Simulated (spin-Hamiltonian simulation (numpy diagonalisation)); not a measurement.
# Muon spin polarisation beside ¹⁹F nuclei

Without an applied field, a muon's spin precesses in the fields of nearby nuclear moments. The curve is computed for a muon at rest with one ¹⁹F nucleus 1.06 Å away, averaged over a powder.

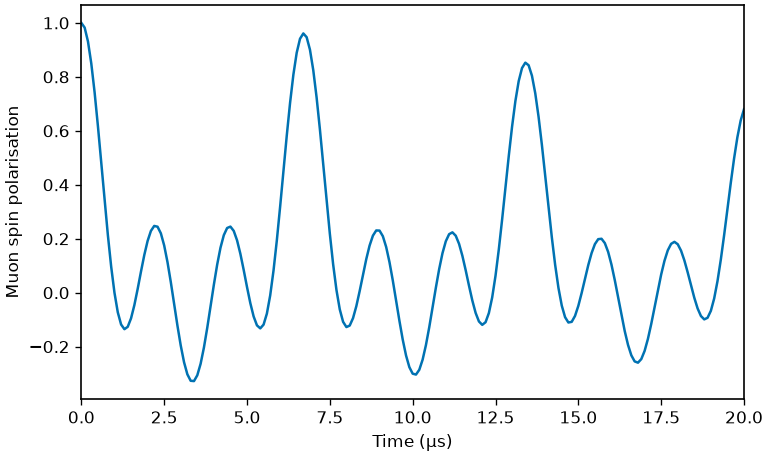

The polarisation first falls to −0.14 at 1.3 µs. Three frequencies in the ratio 1 : 2 : 3 make up the signal, 0.149, 0.298 and 0.447 MHz. The middle one is the dipolar frequency (μ₀/4π) h γ_μ γ_n / r³ with both γ in Hz/T, so the distance follows from it: 1.06 Å. For this arrangement of nuclei a share of 0.17 doesn't oscillate. The whole curve is multiplied by a slow Gaussian damping (0.042 µs⁻¹) that stands for all other nuclei, so it tends to zero at long times.
